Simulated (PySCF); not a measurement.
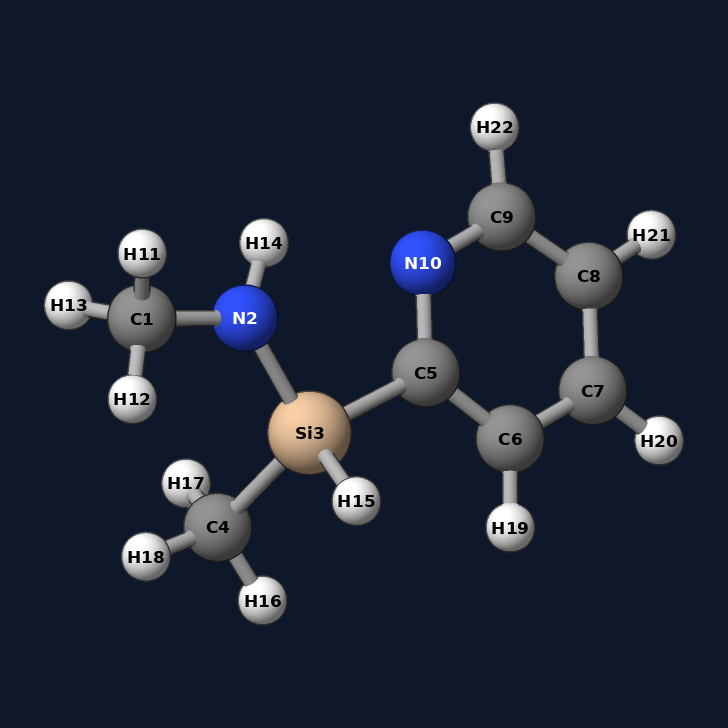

The computed structure is the end point of a GFN2-xTB optimisation. No frequency run is at hand to confirm it as a minimum. Level of theory: GIAO PBE0/pcSseg-1 NMR shielding, non-relativistic, gas phase (PySCF 2.14.0). Principal shieldings σ11 ≤ σ22 ≤ σ33, span Ω = σ33 − σ11, skew κ = 3(σiso − σ22)/Ω.

Give the shielding tensors of the C atoms.

```json
{"atom": "C1", "σ11": "132.4", "σ22": "150.0", "σ33": "186.5", "σiso": "156.3", "Ω": "54.2", "κ": "0.35"}
{"atom": "C4", "σ11": "176.4", "σ22": "188.4", "σ33": "193.9", "σiso": "186.2", "Ω": "17.4", "κ": "−0.37"}
{"atom": "C5", "σ11": "−86.7", "σ22": "−24.1", "σ33": "161.1", "σiso": "16.7", "Ω": "247.8", "κ": "0.49"}
{"atom": "C6", "σ11": "−71.2", "σ22": "50.6", "σ33": "175.6", "σiso": "51.7", "Ω": "246.7", "κ": "0.01"}
{"atom": "C7", "σ11": "−69.0", "σ22": "28.4", "σ33": "182.6", "σiso": "47.3", "Ω": "251.6", "κ": "0.23"}
{"atom": "C8", "σ11": "−54.8", "σ22": "54.0", "σ33": "177.4", "σiso": "58.9", "Ω": "232.3", "κ": "0.06"}
{"atom": "C9", "σ11": "−80.7", "σ22": "29.5", "σ33": "147.1", "σiso": "32.0", "Ω": "227.8", "κ": "0.03"}
```

Shieldings and span in ppm.

The geometry is semi-empirical. Around Si such bond lengths and angles can be off by a tenth of an ångström or more and by several degrees, and values that hang on the shape move with them.

The PBE0/pcSseg-1 NMR shielding run behind this (22 atoms in its input) took 61 s of wall time on one thread of Arm Neoverse V1, with a peak memory of 1.1 GiB. The host was shared, so the time is rough.
